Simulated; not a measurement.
# Be2Cd: what a guessed cell relaxes into

Aim: relax a trial structure of Be2Cd and see where it ends.

Method: DFT PBE, scalar-relativistic, plane waves, PAW.

## 1. The starting structure

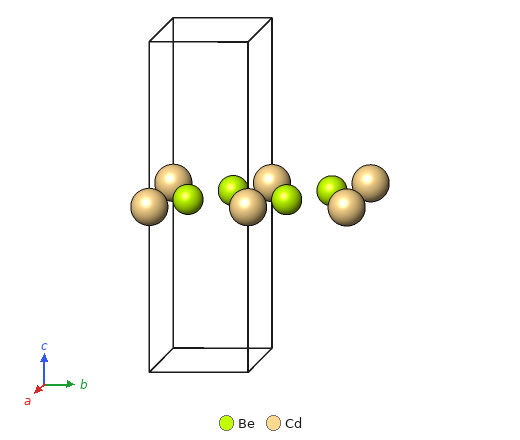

The starting structure, seen slightly off an axis (beryllium green, cadmium orange). 1×2×1 cells are drawn. Atoms on the faces are drawn again on the opposite ones.

Structure file:

```cif
data_structure
_symmetry_space_group_name_H-M 'P 1'
_symmetry_Int_Tables_number 1
_cell_length_a 4.0456
_cell_length_b 4.0456
_cell_length_c 14.0000
_cell_angle_alpha 90.000
_cell_angle_beta 90.000
_cell_angle_gamma 103.464
_cell_volume 222.84
loop_
_atom_site_label
_atom_site_type_symbol
_atom_site_fract_x
_atom_site_fract_y
_atom_site_fract_z
_atom_site_occupancy
Be1 Be 0.31521 0.68479 0.50000 1
Be2 Be 0.68479 0.31521 0.50000 1
Cd1 Cd 0.00000 0.00000 0.50000 1
```

A structure generator made this guess: random sheet by layer group and Wyckoff sites. Lengths come from tabulated atomic sizes and are only a guess.

It is a sheet, periodic along a and b, with vacuum along c; volumes and pressures of the box carry no meaning, and space groups named for it are those of the box.

## 2. A first look at the guess

Input file input.yaml:

```yaml
crystal:
  lattice:
    - [4.045628, 0.0, 0.0]
    - [-0.941954, 3.934442, 0.0]
    - [0.0, 0.0, 14.0]
  atoms:
    - { symbol: Be, position: [0.31520918, 0.68479082, 0.5] }
    - { symbol: Be, position: [0.68479082, 0.31520918, 0.5] }
    - { symbol: Cd, position: [0.0, 0.0, 0.5] }
  periodic: [true, true, false]
basis:
  ecutwfc: 420
kpoints:
  mp_grid: { grid: [4, 4, 1] }
hamiltonian:
  xc: pbe
scf:
  occupations: { method: gaussian, width: 0.1 }
  lower_state_search: "off"
output:
  forces: true
  stress: true
  eigenvalues: true
```

The run is started by

```sh
> dft run input.yaml --threads 1 --pin off --max-ram 2048MiB --backend cpu --events-out ev --progress --plain --runs-dir out
```

Log, shortened:

```text
[...]
SCF converged after 7 iterations
Free energy (F): -8435.391272 eV
[...]
E sigma→0 (E₀):  -8435.385549 eV
Entropy (-TS):   -0.011445 eV (-3.815 meV/atom)
Fermi energy:    -4.529791 eV
[...]
--- Forces (eV/Å), atoms counted from 1 ---
  atom   1  Be     3.23503501    -2.55194911     0.00000000
  atom   2  Be    -3.23503501     2.55194911    -0.00000000
  atom   3  Cd     0.00000000     0.00000000     0.00000000
[...]
--- 2D stress c σ (N/m, compression-positive) ---
        5.896152     -12.232290       0.000000
      -12.232290       0.039028       0.000000
        0.000000       0.000000       0.000000
  P = ½ c Tr σ = 2.9676 N/m
--- Band table (eV; the first three rows and the last of 7) ---
  k-point 0: bands = ["-107.7493", "-69.0010", "-68.6930", "-68.6572", "-14.5963", "-14.0096", "-13.6904", "-13.4707", "-13.2619", "-10.9383", "-5.6691", "-3.0238", "-2.9638", "-2.4816", "-1.6615", "-0.8030"]
[...]
  ° read free of the cell's end (the report's vacuum.weakly_bound_levels)
```

Wall time 4.7 s (1 thread of Intel Xeon Platinum 8259CL at 2.50GHz (Skylake/Cascade Lake), shared host); peak memory 0.53 GiB.

From the probe: largest force 4.12 eV/Å, gap on this mesh none (metal). A guess like this is first relaxed loosely on the coarse mesh.

## 3. A loose first relaxation

Changes to input.yaml since step 2:

```diff
@@ -23 +23,6 @@
   eigenvalues: true
+relax:
+  adjacent_minimum: "off"
+  f_tol: 0.04
+  max_steps: 70
+  cell: { stress_2d_tol: 0.16 }
```

The run is started by

```sh
> dft run input.yaml --threads 1 --pin off --max-ram 2048MiB --backend cpu --events-out ev --progress --plain --runs-dir out
```

Log:

```text
Warning: crystal.periodic: the lattice vector that does not repeat stood 0.000° off the slab's normal, 14.000 Å along it as the deck builds it. The run solves the slab on a vector along the normal, 23.800 Å long, with every atom where it was (on the deck's vector they left 14.00 Å outside them, and the widest stretch free of ions among them is 0.00 Å). A fractional position that the run reports is one of the run's cell, which starts as this one, and not of the deck's: it goes into a deck with that cell's vectors. The slab on that cell runs as it stands in a deck that lists each atom with its symbol and moment, types crystal.periodic and leaves out crystal.checkpoint, crystal.saddle_side, crystal.structure_sha256, crystal.space_group, crystal.setting, crystal.reduce_to_primitive, crystal.supercell, crystal.defects and each atom's wyckoff. Where those keys changed the vectors of the plane, lay the indices of each lattice_plane and lattice_line anew on these rows. Along the normal they count this vector already. An outside_sphere can name other atoms there (type this run's as sites). In the order of the run's atom list the slab is: crystal.lattice: [[4.045628, 0.0, 0.0], [-0.941954, 3.934442, 0.0], [0.0, -0.0, 23.8]]; position: [0.31520918, 0.6847908200000001, 0.2941176470588235]; position: [0.6847908200000001, 0.31520918000000003, 0.2941176470588235]; position: [0.0, 0.0, 0.2941176470588235];
Warning: RAYON_NUM_THREADS=1 ignored (pool sized by the plan → 1); use --threads N
crystal.periodic: the lattice vector that does not repeat stood 0.000° off the slab's normal, 14.000 Å along it as the deck builds it. The run solves the slab on a vector along the normal, 23.800 Å long, with every atom where it was (on the deck's vector they left 14.00 Å outside them, and the widest stretch free of ions among them is 0.00 Å). A fractional position that the run reports is one of the run's cell, which starts as this one, and not of the deck's: it goes into a deck with that cell's vectors. The slab on that cell runs as it stands in a deck that lists each atom with its symbol and moment, types crystal.periodic and leaves out crystal.checkpoint, crystal.saddle_side, crystal.structure_sha256, crystal.space_group, crystal.setting, crystal.reduce_to_primitive, crystal.supercell, crystal.defects and each atom's wyckoff. Where those keys changed the vectors of the plane, lay the indices of each lattice_plane and lattice_line anew on these rows. Along the normal they count this vector already. An outside_sphere can name other atoms there (type this run's as sites). In the order of the run's atom list the slab is: crystal.lattice: [[4.045628, 0.0, 0.0], [-0.941954, 3.934442, 0.0], [0.0, -0.0, 23.8]]; position: [0.31520918, 0.6847908200000001, 0.2941176470588235]; position: [0.6847908200000001, 0.31520918000000003, 0.2941176470588235]; position: [0.0, 0.0, 0.2941176470588235];
Engine: dft, x86_64-unknown-linux-gnu
Pseudopotentials: kind: paw
Pseudopotential: Be, paw, valence charge 2, recommended cutoff 420 eV (normal), Be.paw
Pseudopotential: Cd, paw, valence charge 20, recommended cutoff 420 eV (normal), Cd.paw
Functional definition: PBE
  parameter kappa = 0.804
  parameter beta = 0.06672455060314922
  exchange = pbe_x(kappa = kappa, mu = beta*pi^2/3)
  correlation = pbe_c(beta = beta)
Crystal: 3 atoms, lattice volume = 378.831 Å³
Basis set: ecut = 420 eV, 7433 PW (Γ), exchange–correlation on 60×60×320 points (8 copies of the dense FFT grid, shifted against one another)
Bands: 16, of which v1, the nominal top of the filled ones, is band 12 counted from 1 (11 counted from 0)
Symmetry: 8 space group operations
Space group: Cmmm (ITA 65), of the structure as read, at distance tolerance 7.2e-5 Å
k-points: 7 of 16
Non-local potential: Be, projectors of the file, l = 0: 2, l = 1: 2, l = 2: 1
Non-local potential: Cd, projectors of the file, l = 0: 3, l = 1: 2, l = 2: 2, l = 3: 1
PAW form: soft (Blöchl's): semilocal exchange-correlation on the pseudo side does not see the compensation charge
PAW one-centre angular grid: Be, 110 points (default); XC on 64 Gauss nodes
PAW one-centre angular grid: Cd, 590 points (default); XC on 64 Gauss nodes
Initial density: superposition of atomic densities (neutral atoms: chi_scale 0, normalization atom), corrected by the library's trained network
Initial wavefunctions: pseudopotential atomic-orbital guess
Functional: x = pbe(κ = 0.804, μ = 0.2195149727645171), c = pbe(β = 0.06672455060314922)
SCF iter   1: F=—  HF=-8435.386290 eV  |F-HF|=—  |Δ(HF+E_count)|=         —  Δρ=9.25e-4  dr2=4.00e-3  ethr=1.77e-3  ⟨swp⟩=12.0  Hψ=1014  notcnv=0
preconditioner: auto → LDOS  [insulator: Δε(μ)=0.224 eV  Ē_g=9.796 eV  σ=0.100 eV  W_gap=0.67  n_scr=32 (ndim 8)  ℏωp=7.6 eV  f_vac=0.792  D(μ)=2.30/eV (n_scr^D=6)  ε∞_Penn≈1.6  β→1.0]
SCF iter   2: F=—  HF=-8435.390781 eV  |F-HF|=—  |Δ(HF+E_count)|=   4.49e-3  Δρ=3.89e-4  dr2=6.16e-4  ethr=1.67e-5  ⟨swp⟩=3.0  Hψ=317  notcnv=0  defer=1
SCF iter   3: F=—  HF=-8435.391066 eV  |F-HF|=—  |Δ(HF+E_count)|=   2.85e-4  Δρ=2.72e-4  dr2=2.59e-4  ethr=2.57e-6  ⟨swp⟩=3.4  Hψ=242  notcnv=0  defer=1
SCF iter   4: F=—  HF=-8435.391081 eV  |F-HF|=—  |Δ(HF+E_count)|=   1.52e-5  Δρ=1.02e-4  dr2=2.73e-5  ethr=1.08e-6  ⟨swp⟩=2.4  Hψ=185  notcnv=0  defer=1
SCF iter   5: F=—  HF=-8435.391270 eV  |F-HF|=—  |Δ(HF+E_count)|=   1.89e-4  Δρ=3.38e-5  dr2=4.02e-6  ethr=1.14e-7  ⟨swp⟩=3.3  Hψ=251  notcnv=0  defer=1
SCF iter   6: F=—  HF=-8435.391271 eV  |F-HF|=—  |Δ(HF+E_count)|=   8.93e-7  Δρ=1.15e-5  dr2=5.41e-7  ethr=1.68e-8  ⟨swp⟩=2.7  Hψ=186  notcnv=0  defer=1
SCF iter   7: F=-8435.391272 eV  HF=-8435.391272 eV  |F-HF|=8.29e-9  |Δ(HF+E_count)|=   2.41e-7  Δρ=2.11e-6  dr2=2.53e-8  ethr=4.17e-10  ⟨swp⟩=12.4  Hψ=733  notcnv=0
SCF 1 converged in 7 iterations: F = -8435.391272 eV  dr2 = 2.53e-8
relax step   1: F+E_penalty+E_count = -8435.39127161 eV  Δ(F+E_penalty+E_count) = +0.000e0 eV  max|allowed force component| = 3.235e0 eV/Å  Δτ_max = 0.0000 Å  P = +2.968 N/m  Ω = 378.831 Å³  fix = [c, alpha, beta]  reactions: c +0.000 N/m  (7 SCF iters, dr2 threshold 1.00e-7 eV, accepted)
Crystal: 3 atoms, lattice volume = 366.775 Å³
Basis set: ecut = 420 eV, 7159 PW (Γ), exchange–correlation on 60×60×320 points (8 copies of the dense FFT grid, shifted against one another)
Initial density: handed on by an earlier stage of this run
Initial wavefunctions: those handed on with the density
iter 1 solved again at ethr=1.00e-3 eV; its pass at ethr=3.10e-3 eV (dr2=2.41e-1 eV) is discarded
SCF iter   1: F=—  HF=-8436.816746 eV  |F-HF|=—  |Δ(HF+E_count)|=         —  Δρ=5.89e-3  dr2=2.42e-1  ethr=1.00e-3  ⟨swp⟩=1.1  Hψ=898  notcnv=0
preconditioner: auto → LDOS  [insulator: Δε(μ)=0.429 eV  Ē_g=9.824 eV  σ=0.100 eV  W_gap=0.50  n_scr=32 (ndim 8)  ℏωp=7.8 eV  f_vac=0.792  D(μ)=1.44/eV (n_scr^D=6)  ε∞_Penn≈1.6  β→1.0]
SCF iter   2: F=—  HF=-8436.740004 eV  |F-HF|=—  |Δ(HF+E_count)|=   7.67e-2  Δρ=2.63e-3  dr2=3.44e-2  ethr=1.00e-3  ⟨swp⟩=3.0  Hψ=184  notcnv=0
SCF iter   3: F=—  HF=-8436.737992 eV  |F-HF|=—  |Δ(HF+E_count)|=   2.01e-3  Δρ=3.93e-4  dr2=1.20e-3  ethr=1.43e-4  ⟨swp⟩=2.4  Hψ=210  notcnv=0  defer=1
SCF iter   4: F=—  HF=-8436.738227 eV  |F-HF|=—  |Δ(HF+E_count)|=   2.34e-4  Δρ=1.28e-4  dr2=8.88e-5  ethr=4.98e-6  ⟨swp⟩=3.1  Hψ=198  notcnv=0  defer=1
SCF iter   5: F=—  HF=-8436.738325 eV  |F-HF|=—  |Δ(HF+E_count)|=   9.83e-5  Δρ=1.26e-4  dr2=4.78e-5  ethr=3.70e-7  ⟨swp⟩=3.0  Hψ=217  notcnv=0  defer=1
SCF iter   6: F=—  HF=-8436.738313 eV  |F-HF|=—  |Δ(HF+E_count)|=   1.25e-5  Δρ=3.56e-5  dr2=4.34e-6  ethr=1.99e-7  ⟨swp⟩=2.9  Hψ=212  notcnv=0  defer=1
iter 7 did not close the SCF: its close was put off until two iterations running show no level that it waits for move by more than its bar (scf_convergence_deferred on its scf_iter line)
SCF iter   7: F=-8436.738314 eV  HF=-8436.738314 eV  |F-HF|=7.86e-8  |Δ(HF+E_count)|=   1.27e-6  Δρ=5.97e-6  dr2=1.52e-7  ethr=1.25e-9  ⟨swp⟩=9.6  Hψ=802  notcnv=0
SCF iter   8: F=-8436.738314 eV  HF=-8436.738314 eV  |F-HF|=2.04e-9  |Δ(HF+E_count)|=   1.32e-7  Δρ=2.28e-6  dr2=2.30e-8  ethr=6.33e-10  ⟨swp⟩=5.0  Hψ=487  notcnv=0
SCF 2 converged in 8 iterations: F = -8436.738314 eV  dr2 = 2.30e-8
relax step   2: F+E_penalty+E_count = -8436.73831398 eV  Δ(F+E_penalty+E_count) = -1.347e0 eV  max|allowed force component| = 1.098e0 eV/Å  Δτ_max = 0.1289 Å  P = +0.539 N/m  Ω = 366.775 Å³  energy of the carried Pulay correction = +4.643e-4 eV  fix = [c, alpha, beta]  reactions: c +0.000 N/m  (8 SCF iters, dr2 threshold 3.00e-7 eV, accepted)
Crystal: 3 atoms, lattice volume = 355.993 Å³
Basis set: ecut = 420 eV, 6963 PW (Γ), exchange–correlation on 60×60×320 points (8 copies of the dense FFT grid, shifted against one another)
iter 1 solved again at ethr=1.99e-4 eV; its pass at ethr=3.10e-3 eV (dr2=4.78e-2 eV) is discarded
SCF iter   1: F=—  HF=-8437.290753 eV  |F-HF|=—  |Δ(HF+E_count)|=         —  Δρ=2.78e-3  dr2=4.83e-2  ethr=1.99e-4  ⟨swp⟩=2.1  Hψ=959  notcnv=0
preconditioner: auto → LDOS  [insulator: Δε(μ)=0.564 eV  Ē_g=10.011 eV  σ=0.100 eV  W_gap=0.50  n_scr=24 (ndim 8)  ℏωp=7.9 eV  f_vac=0.793  D(μ)=1.45/eV (n_scr^D=6)  ε∞_Penn≈1.6  β→1.0]
SCF iter   2: F=—  HF=-8437.277014 eV  |F-HF|=—  |Δ(HF+E_count)|=   1.37e-2  Δρ=1.46e-3  dr2=9.62e-3  ethr=1.99e-4  ⟨swp⟩=2.4  Hψ=197  notcnv=0
SCF iter   3: F=—  HF=-8437.275428 eV  |F-HF|=—  |Δ(HF+E_count)|=   1.59e-3  Δρ=5.45e-4  dr2=1.09e-3  ethr=4.01e-5  ⟨swp⟩=3.1  Hψ=278  notcnv=0  defer=1
SCF iter   4: F=—  HF=-8437.275242 eV  |F-HF|=—  |Δ(HF+E_count)|=   1.86e-4  Δρ=1.87e-4  dr2=1.99e-4  ethr=4.54e-6  ⟨swp⟩=2.4  Hψ=166  notcnv=0  defer=1
SCF iter   5: F=—  HF=-8437.275344 eV  |F-HF|=—  |Δ(HF+E_count)|=   1.02e-4  Δρ=4.35e-5  dr2=2.37e-5  ethr=8.28e-7  ⟨swp⟩=2.9  Hψ=207  notcnv=0  defer=1
SCF iter   6: F=—  HF=-8437.275345 eV  |F-HF|=—  |Δ(HF+E_count)|=   7.05e-7  Δρ=6.45e-6  dr2=5.30e-7  ethr=9.88e-8  ⟨swp⟩=3.0  Hψ=162  notcnv=0  defer=1
iter 7 did not close the SCF: its close was put off until two iterations running show no level that it waits for move by more than its bar (scf_convergence_deferred on its scf_iter line)
SCF iter   7: F=-8437.275345 eV  HF=-8437.275345 eV  |F-HF|=9.17e-9  |Δ(HF+E_count)|=   2.55e-7  Δρ=1.03e-6  dr2=6.25e-9  ethr=1.25e-9  ⟨swp⟩=11.1  Hψ=711  notcnv=0
iter 8 did not close the SCF: its close was put off until two iterations running show no level that it waits for move by more than its bar (scf_convergence_deferred on its scf_iter line)
SCF iter   8: F=-8437.275345 eV  HF=-8437.275345 eV  |F-HF|=1.45e-9  |Δ(HF+E_count)|=   7.89e-9  Δρ=3.14e-7  dr2=3.02e-10  ethr=2.60e-11  ⟨swp⟩=2.3  Hψ=390  notcnv=0
SCF iter   9: F=-8437.275345 eV  HF=-8437.275345 eV  |F-HF|=2.29e-10  |Δ(HF+E_count)|=   1.36e-9  Δρ=4.67e-8  dr2=9.38e-12  ethr=1.26e-12  ⟨swp⟩=2.0  Hψ=377  notcnv=0
SCF 3 converged in 9 iterations: F = -8437.275345 eV  dr2 = 9.38e-12
relax step   3: F+E_penalty+E_count = -8437.27534531 eV  Δ(F+E_penalty+E_count) = -5.370e-1 eV  max|allowed force component| = 1.041e-1 eV/Å  Δτ_max = 0.0524 Å  P = +0.627 N/m  Ω = 355.993 Å³  energy of the carried Pulay correction = +8.924e-4 eV  fix = [c, alpha, beta]  reactions: c +0.000 N/m  (9 SCF iters, dr2 threshold 3.00e-7 eV, accepted)
[... 12 lines left out ...]
relax step   4: F+E_penalty+E_count = -8437.53243498 eV  Δ(F+E_penalty+E_count) = -2.571e-1 eV  max|allowed force component| = 1.116e-1 eV/Å  Δτ_max = 0.0082 Å  P = +0.677 N/m  Ω = 349.635 Å³  energy of the carried Pulay correction = +1.151e-3 eV  fix = [c, alpha, beta]  reactions: c +0.000 N/m  (7 SCF iters, dr2 threshold 3.00e-7 eV, accepted)
[... 11 lines left out ...]
relax step   5: F+E_penalty+E_count = -8437.57065485 eV  Δ(F+E_penalty+E_count) = -3.822e-2 eV  max|allowed force component| = 9.799e-2 eV/Å  Δτ_max = 0.0197 Å  P = +0.390 N/m  Ω = 350.614 Å³  energy of the carried Pulay correction = +1.111e-3 eV  fix = [c, alpha, beta]  reactions: c +0.000 N/m  (6 SCF iters, dr2 threshold 3.00e-7 eV, accepted)
[... 11 lines left out ...]
relax step   6: F+E_penalty+E_count = -8437.57570740 eV  Δ(F+E_penalty+E_count) = -5.053e-3 eV  max|allowed force component| = 2.126e-3 eV/Å  Δτ_max = 0.0206 Å  P = +0.114 N/m  Ω = 352.440 Å³  energy of the carried Pulay correction = +1.036e-3 eV  fix = [c, alpha, beta]  reactions: c +0.000 N/m  (6 SCF iters, dr2 threshold 3.00e-7 eV, accepted)
[... 10 lines left out ...]
relax step   7: F+E_penalty+E_count = -8437.57605400 eV  Δ(F+E_penalty+E_count) = -3.466e-4 eV  max|allowed force component| = 1.107e-3 eV/Å  Δτ_max = 0.0028 Å  P = +0.029 N/m  Ω = 353.065 Å³  energy of the carried Pulay correction = +1.011e-3 eV  fix = [c, alpha, beta]  reactions: c +0.000 N/m  (5 SCF iters, dr2 threshold 1.12e-7 eV, accepted)
Initial wavefunctions: pseudopotential atomic-orbital guess (no wavefunctions were taken with the density)
iter 1 solved again at ethr=1.26e-6 eV; its pass at ethr=3.10e-3 eV (dr2=3.03e-4 eV) is discarded
SCF iter   1: F=—  HF=-8437.576674 eV  |F-HF|=—  |Δ(HF+E_count)|=         —  Δρ=7.96e-5  dr2=2.91e-6  ethr=1.26e-6  ⟨swp⟩=4.4  Hψ=1576  notcnv=0
preconditioner: auto → LDOS  [insulator: Δε(μ)=0.286 eV  Ē_g=10.250 eV  σ=0.100 eV  W_gap=0.58  n_scr=12 (ndim 8)  ℏωp=7.9 eV  f_vac=0.792  D(μ)=2.00/eV (n_scr^D=6)  ε∞_Penn≈1.6  β→1.0]
SCF iter   2: F=—  HF=-8437.576780 eV  |F-HF|=—  |Δ(HF+E_count)|=   1.06e-4  Δρ=2.98e-5  dr2=2.00e-6  ethr=1.21e-8  ⟨swp⟩=2.9  Hψ=243  notcnv=0
SCF iter   3: F=—  HF=-8437.576697 eV  |F-HF|=—  |Δ(HF+E_count)|=   8.29e-5  Δρ=1.64e-5  dr2=6.86e-7  ethr=8.34e-9  ⟨swp⟩=2.7  Hψ=209  notcnv=0
SCF iter   4: F=—  HF=-8437.576697 eV  |F-HF|=—  |Δ(HF+E_count)|=   1.02e-7  Δρ=5.88e-6  dr2=8.66e-8  ethr=2.86e-9  ⟨swp⟩=3.0  Hψ=195  notcnv=0
SCF iter   5: F=—  HF=-8437.576697 eV  |F-HF|=—  |Δ(HF+E_count)|=   1.02e-8  Δρ=6.95e-7  dr2=1.61e-9  ethr=3.61e-10  ⟨swp⟩=2.7  Hψ=213  notcnv=0
SCF iter   6: F=-8437.576697 eV  HF=-8437.576697 eV  |F-HF|=7.68e-10  |Δ(HF+E_count)|=   2.12e-9  Δρ=3.44e-7  dr2=3.00e-10  ethr=1.28e-12  ⟨swp⟩=12.7  Hψ=704  notcnv=0
SCF 8 converged in 6 iterations: F = -8437.576697 eV  dr2 = 3.00e-10
relax step   8: F+E_penalty+E_count = -8437.57669669 eV  Δ(F+E_penalty+E_count) = -6.427e-4 eV  max|allowed force component| = 2.297e-3 eV/Å  Δτ_max = 0.0000 Å  P = +0.041 N/m  Ω = 353.065 Å³  fix = [c, alpha, beta]  reactions: c +0.000 N/m  stress off target by 1.15e-1 N/m on what of the cell is left free  SCF on the basis re-selected at this cell (its energy is not comparable with the rows above)  (6 SCF iters)
basis re-selected at this cell: Δ(F+E_penalty+E_count) = -6.427e-4 eV, ΔP = +0.012 N/m vs the last step (what re-selecting the basis moved, of the pressure what is left beyond the Pulay correction that the steps carried, after the strain that the cell walked since its last selection, with what the two solves' SCF thresholds leave and, on support functions, any second-order correction that the steps lacked; it is no measure of the basis error at this ecutwfc). This SCF's stress stands 1.15e-1 N/m from its target on what of the cell is left free (relax.cell.stress_2d_tol is 1.60e-1 N/m) and its largest allowed force component is 2.30e-3 eV/Å (relax.f_tol is 4.00e-2 eV/Å): within both
SCF converged after 6 iterations
Free energy (F): -8437.576697 eV
Harris-Foulkes:  -8437.576697 eV  (|F-HF|=7.68e-10)
Internal energy: -8437.566706 eV  (E = F + TS)
E sigma→0 (E₀):  -8437.571702 eV
Entropy (-TS):   -0.009990 eV (-3.330 meV/atom)
Fermi energy:    -4.783456 eV
--- Per-component energies (eV) ---
  E_band       = -808.568292
  E_kinetic    = 539.120744
  E_local      = -22637.184590  (includes V_loc(G=0)·N_el)
  E_nonlocal   = 39.420296
  E_hartree    = 11023.196516
  E_xc         = -213.833752
  E_vxc        = -260.043158  (∫ρ·V_xc dr)
  E_paw        = -4198.217759  (= ΣΔE_a)
  E_vpaw       = -536.273218  (= ΣTr[D̂ρ^β])
  E_aug_tail   = 0.000013  (compensation charges beyond the density's cutoff)
  E_ewald      = 7009.931826
  E_smearing   = -0.009990  (= −TS)
  E_closure    = -0.000000  (closes the sum)
  Σ components = -8437.576697   (vs F -8437.576697, Δ=0.00e0)
--- Forces (eV/Å), atoms counted from 1 ---
  atom   1  Be    -0.00229730     0.00181222     0.00000000
  atom   2  Be     0.00229730    -0.00181222     0.00000000
  atom   3  Cd    -0.00000000     0.00000000     0.00000000
  max |Σ_I F_I| component: 3.47e-18 eV/Å
--- 2D stress c σ (N/m, compression-positive) ---
        0.058142      -0.071475      -0.000000
       -0.071475       0.023918       0.000000
       -0.000000       0.000000       0.000000
  P = ½ c Tr σ = 0.0410 N/m
--- Band table (eV; the first three rows and the last of 7) ---
  k-point 0: bands = ["-107.5819", "-68.6479", "-68.6309", "-68.5505", "-13.9112", "-13.9020", "-13.8360", "-13.2912", "-13.2800", "-11.2694", "-5.9244", "-2.1666", "-2.0352", "-1.9568 (-1.9568°)", "-1.6527", "-0.8592"]
  k-point 1: bands = ["-107.5819", "-68.6480", "-68.6311", "-68.5504", "-13.9034", "-13.7561", "-13.6282", "-13.3463", "-13.2975", "-10.8075", "-5.9031", "-5.0788", "-4.6601", "-0.6454 (-0.6454°)", "-0.1775", "0.4108"]
  k-point 2: bands = ["-107.5819", "-68.6481", "-68.6312", "-68.5504", "-13.9092", "-13.5906", "-13.4212", "-13.4048", "-13.3077", "-9.2064", "-8.9490", "-5.7144", "-2.7759", "-2.7569", "-0.7761", "1.6846"]
  k-point 6: bands = ["-107.5819", "-68.6483", "-68.6311", "-68.5504", "-13.9144", "-13.5670", "-13.4263", "-13.4142", "-13.3026", "-9.1609", "-8.8538", "-5.8444", "-2.7653", "-2.6064", "-1.1241", "1.4777"]
  ° read free of the cell's end (the report's vacuum.weakly_bound_levels)
--- Relaxed structure (7 steps of the walk, 7 accepted, 1 SCFs on fresh bases) ---
  F+E_penalty+E_count = -8437.57669669 eV   max|allowed force component| = 2.297e-3 eV/Å   (the final SCF, on the basis selected at the relaxed cell)
  cell:  # Å, volume = 353.0645 Å³
    - [4.080539399060232, -0.5564728108924155, 1.8172748280116165e-79]
    - [-1.4912616867123023, 3.838828253294137, -1.243268648596394e-80]
    - [1.0690833976992771e-78, 1.8074469137269315e-79, 23.8]
  atoms:
    - { symbol: Be, position: [0.33567246428323105, 0.664327535716769, 0.29411764705882354] }
    - { symbol: Be, position: [0.6643275357167691, 0.3356724642832312, 0.29411764705882354] }
    - { symbol: Cd, position: [-1.1976713100186311e-19, -5.143916769841284e-19, 0.29411764705882354] }
```

Wall time 38 s (1 thread of Intel Xeon Platinum 8259CL at 2.50GHz (Skylake/Cascade Lake), shared host); peak memory 0.56 GiB.

Step by step:

```csv
step,energy from step 1 (eV/cell),largest force component (eV/Å),area (Å²)
1,0.0000,3.2350,15.917
2,-1.3470,1.0980,15.411
3,-1.8841,0.1041,14.958
4,-2.1412,0.1116,14.691
5,-2.1794,0.0980,14.732
6,-2.1844,0.0021,14.808
7,-2.1848,0.0011,14.835
8,-2.1854,0.0023,14.835
```

Step 1 is the start. The plane-wave basis is chosen anew at step 8, where the geometry repeats and the energy can jump. The program itself set the box along c to 23.8 Å, to cut off the images.

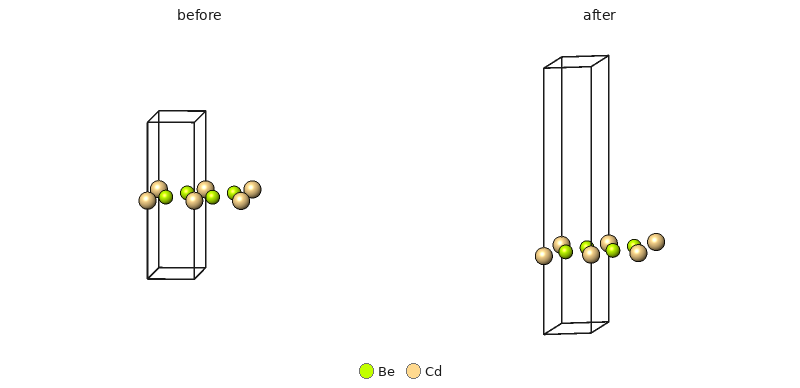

The sheet before (left) and after (right) the relaxation, at one scale.

```csv
,before,after
a (Å),4.046,4.118
b (Å),4.046,4.118
γ (°),103.5,119.0
area (Å²/atom),5.31,4.94
thickness between outermost nuclei (Å),0.00,0.00
shortest distance (Å),2.002,2.332
layer group,cmmm (No. 47),cmmm (No. 47)
```

(Part 1 of 3 ends here.)
